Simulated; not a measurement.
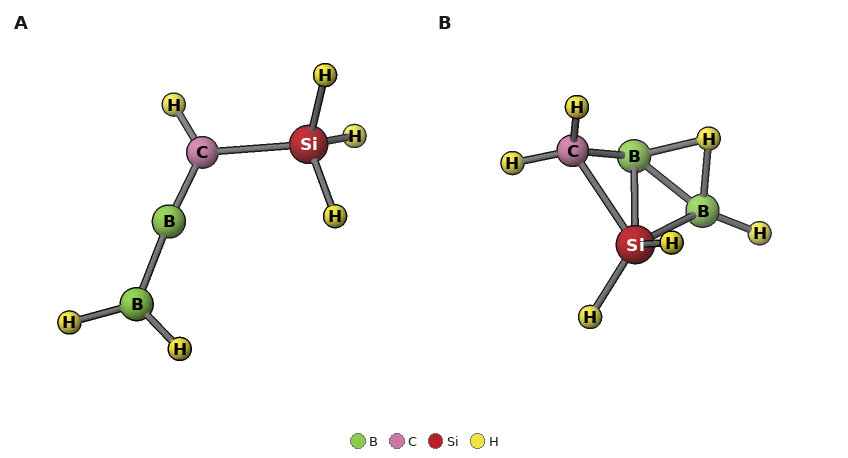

2 stationary structures of one formula. Geometries: PBE0-D4/def2-TZVP. Electronic energies: RHF-CCSD(T) (frozen core)/def2-TZVPP, without zero-point energy. No frequency run is at hand to confirm each as a minimum. Each is one conformer, not always the lowest.

> Which is lowest in energy, and by how much?

B is lowest; A lies 12.7 kcal/mol above it.

Give E(B) − E(A) in kcal/mol at these levels too: ωB97M-V/def2-TZVPP; B3LYP-D4/def2-TZVPP; PBE0-D4/def2-TZVPP; r2SCAN-D4/def2-TZVPP; PBE-D4/def2-TZVPP; PBE0-D4/def2-TZVP; RHF-CCSD(T) (frozen core)/def2-TZVPP.

```tsv
level	E(B) − E(A) (kcal/mol)
ωB97M-V/def2-TZVPP	−14.0
B3LYP-D4/def2-TZVPP	−6.9
PBE0-D4/def2-TZVPP	−19.3
r2SCAN-D4/def2-TZVPP	−16.8
PBE-D4/def2-TZVPP	−19.3
PBE0-D4/def2-TZVP	−19.1
RHF-CCSD(T) (frozen core)/def2-TZVPP	−12.7
```

Time and hardware: 14 timed runs behind this (inputs of 10 atoms) took 2.5 s to 2.3 min of wall time each (median 5.1 s), on 2 threads of Arm Neoverse V1. The hosts were shared with other jobs. The program was a development build.
